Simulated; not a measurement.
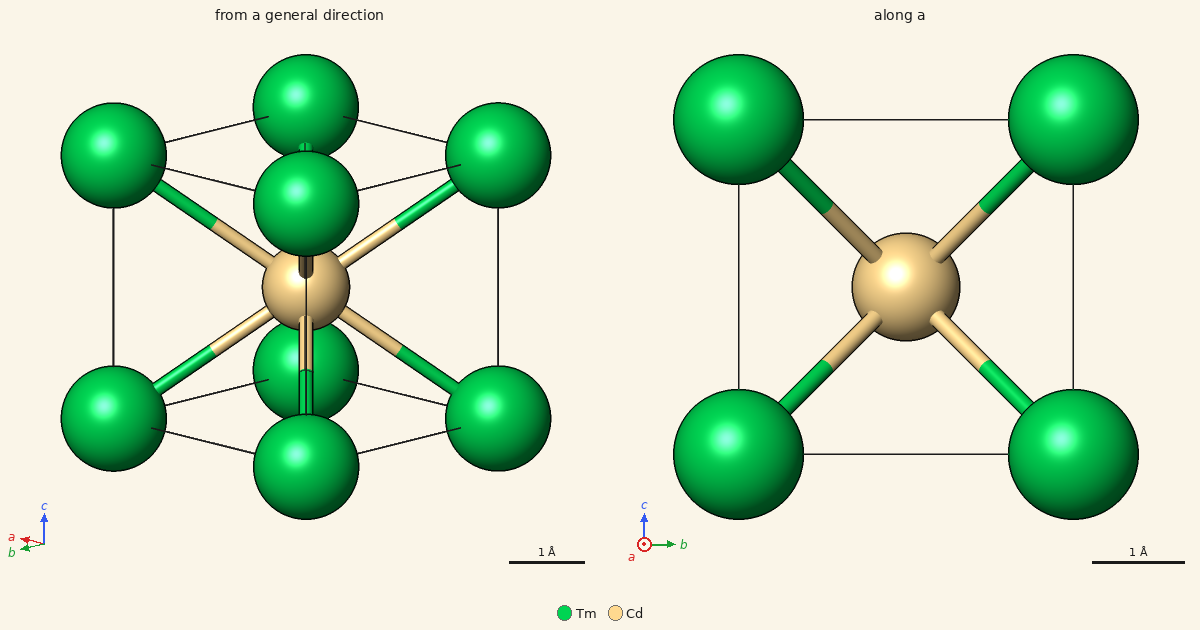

Ball-and-stick representation of a periodic structure, projected from a general direction and along the a axis. Atoms at the boundary of the conventional unit cell (the box) are drawn once for each face, edge or corner they touch.

Cell dimensions are a = 3.645 Å, b = 3.645 Å, c = 3.645 Å, α = 90.00°, β = 90.00°, γ = 90.00°.

Contacts drawn as bonds: Cd–Tm up to 3.54 Å (cut-off distances).

Q: What is the chemical formula?

A: TmCd. The cell holds 1 Tm, 1 Cd, counting shared atoms by their share.

Q: What space-group symmetry does the structure have?

A: Pm-3m (No. 221), with Tm on 1a and Cd on 1b.

Q: Which prototype does it follow?

A: Caesium chloride (CsCl, B2) type.

Q: Does the bonding give isolated units, chains, sheets or a framework?

A: The bonds build a three-dimensional framework.

Starting structure: a structure type known for this compound. Earlier steps of the study, as a rule a relaxation of our own, may have changed the cell and positions, so they can lie some per cent off the listed ones. The program was used for an electronic-structure calculation on it.

At this level of theory the run's own cell isn't at rest (compressed, at 8 GPa), so its distances can differ from those at equilibrium, the more so the softer the solid.

Time and hardware: the PBE+U single point behind this (2 atoms in its input) needed 5.4 s of wall time on 4 threads of Arm Neoverse V2, with a peak memory of 0.52 GiB. Command: `dft run input.yaml --threads 4 --pin off --max-ram 9216MiB --backend cpu --events-out ev --progress --plain --runs-dir out`. The host was shared with other jobs. The program was a development build.
